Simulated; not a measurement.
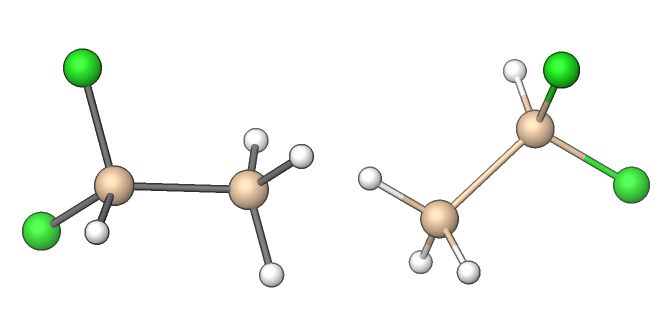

The same structure drawn twice, from different directions. Colours: silicon light orange, chlorine green, hydrogen white.

The geometry was computed by an optimisation with PBE0-D4/def2-TZVP.

> Which formula does it have?

Cl₂H₄Si₂, 8 atoms: 2 chlorine, 4 hydrogen and 2 silicon.

> What is the point group of this geometry?

Cs.

> How many sets of symmetry-equivalent atoms are there?

6: 1 Si, 2 Cl, 1 H, 1 Si, 2 H, 1 H.

> Count the bonded pairs by element.

4 Si–H, 2 Cl–Si, 1 Si–Si. Sticks follow a distance rule.

Time and hardware: the PBE0-D4/def2-TZVP relaxation behind this (8 atoms in its input) took 12 s (wall time) on 8 threads of Arm Neoverse V1. The host was shared, and the program was a development build.
